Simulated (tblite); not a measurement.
## Energy and gradient calculation, with input and output: C2H7Si

The run: energy and gradient calculation of C2H7Si, multiplicity 2. Method and program: IPEA1-xTB, U-SCC (tblite 0.8.0).

The geometry comes from this level: GFN2-xTB.

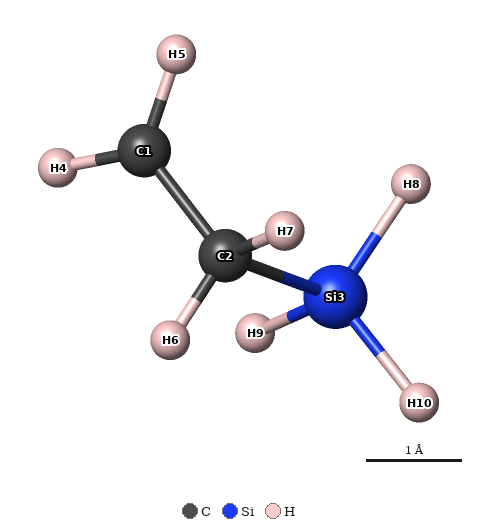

*The structure as given in the input (ball-and-stick view, seen at a tilt; atoms are numbered from 1 in the order of the input).*

Bond lengths as drawn: C–C 1.45 Å, C–H 1.07 to 1.09 Å, C–Si 1.94 Å and H–Si 1.46 to 1.47 Å.

Results in brief

| quantity | value |
| --- | --- |
| outcome | converged |
| total energy | −10.569189 hartree |
| basis functions | 33 |
| largest force | 1.126 eV/Å |
| dipole moment | 0.65 D |
| hardware | 1 thread of Intel Xeon @ 2.70GHz, 189 GiB of memory available, shared host |
| peak memory | 0.067 GiB |

The input (run.py)
```python
# IPEA1-xTB energy and gradient
import json
import numpy as np
from tblite.interface import Calculator

symbols = ["C", "C", "Si", "H", "H", "H", "H", "H", "H", "H"]
numbers = np.array([6, 6, 14, 1, 1, 1, 1, 1, 1, 1])
positions = np.array([  # bohr
    [-1.414876, 1.110687, -2.176057],
    [-1.474289, -0.402909, 0.113856],
    [1.931092, -0.527989, 1.463706],
    [-0.924265, 0.273538, -3.955235],
    [-1.577373, 3.128687, -2.084784],
    [-2.084727, -2.334152, -0.256001],
    [-2.701137, 0.419425, 1.548064],
    [2.723606, 2.062050, 2.006814],
    [3.555236, -1.690077, -0.444388],
    [1.966751, -2.039260, 3.784006],
])

calc = Calculator("IPEA1-xTB", numbers, positions, charge=0, uhf=1)
calc.set("accuracy", 0.1)
calc.add("spin-polarization", 1.0)
sp = calc.singlepoint()

print(f"Total energy: {sp.get('energy') * 27.211386:.8f} eV")
eps = np.atleast_2d(sp.get("orbital-energies")) * 27.211386
occ = np.atleast_2d(sp.get("orbital-occupations"))
filled = occ.sum(axis=0) if eps.shape[0] == 1 else occ[0]
homo = np.nonzero(filled > 0.5)[0].max()
print(f"HOMO {eps[0, homo]:.4f} eV")
if homo + 1 < eps.shape[1]:
    print(f"LUMO {eps[0, homo + 1]:.4f} eV, gap {eps[0, homo + 1] - eps[0, homo]:.4f} eV")
mu = sp.get("dipole") * 2.541746
print(f"dipole: {np.linalg.norm(mu):.4f} D, components " + " ".join(f"{c:.4f}" for c in mu))
q = sp.get("charges")
g = sp.get("gradient")
print("atom     charge      dE/dx        dE/dy        dE/dz   (Eh/bohr)")
for i, s in enumerate(symbols):
    print(f"{s:<2}{i + 1:<3} {q[i]:9.4f} {g[i, 0]:12.7f} {g[i, 1]:12.7f} {g[i, 2]:12.7f}")
print(f"gradient norm {np.linalg.norm(g):.6f} Eh/bohr")
out = {k: np.asarray(sp.get(k)).tolist() for k in ("energy", "gradient", "charges", "dipole", "orbital-energies", "orbital-occupations")}
out.update(symbols=symbols, positions=(positions * 0.529177210903).tolist())
json.dump(out, open("results.json", "w"))
```

Command:
```bash
python run.py
```

Output
```
------------------------------------------------------------
  cycle        total energy    energy error   density error
------------------------------------------------------------
      1     -10.53923376904  -1.0715287E+01   3.4066908E-01
      2     -10.56159518961  -2.2361421E-02   1.8975131E-01
      3     -10.54545091985   1.6144270E-02   7.6358465E-02
      4     -10.56886125479  -2.3410335E-02   1.1531300E-02
      5     -10.56912967969  -2.6842490E-04   7.3831497E-03
      6     -10.56913357254  -3.8928493E-06   4.4080575E-03
      7     -10.56918802641  -5.4453873E-05   8.4270881E-04
      8     -10.56918925204  -1.2256226E-06   2.3810733E-04
      9     -10.56918931883  -6.6797170E-08   4.1541957E-05
     10     -10.56918932054  -1.7038122E-09   2.0022807E-05
     11     -10.56918932079  -2.5497293E-10   3.6179087E-06
     12     -10.56918932080  -6.0538241E-12   2.3386507E-06
     13     -10.56918932081  -8.0184748E-12   6.2628780E-07
------------------------------------------------------------

 total:                                   0.009 sec
Total energy: -287.60229032 eV
HOMO -8.7636 eV
LUMO -6.0273 eV, gap 2.7363 eV
dipole: 0.6515 D, components -0.6408 -0.1003 -0.0611
atom     charge      dE/dx        dE/dy        dE/dz   (Eh/bohr)
C 1     -0.0761   -0.0076849   -0.0058954    0.0063147
C 2     -0.0692   -0.0114999    0.0083805   -0.0166340
Si3      0.1359   -0.0057806   -0.0029059    0.0024077
H 4      0.0328   -0.0004511    0.0014815    0.0052775
H 5      0.0328    0.0010360   -0.0053152    0.0008187
H 6      0.0494    0.0077295    0.0058690    0.0013589
H 7      0.0494    0.0092807   -0.0009482   -0.0031013
H 8     -0.0526    0.0026873    0.0131521    0.0026344
H 9     -0.0526    0.0069042   -0.0061929   -0.0098957
H 10    -0.0497   -0.0022212   -0.0076257    0.0108190
gradient norm 0.038271 Eh/bohr
```

Timing: the tblite run behind this (10 atoms in its input) took 0.21 s on one thread of Intel Xeon at 2.7 GHz. The machine was shared, so the time is rough.
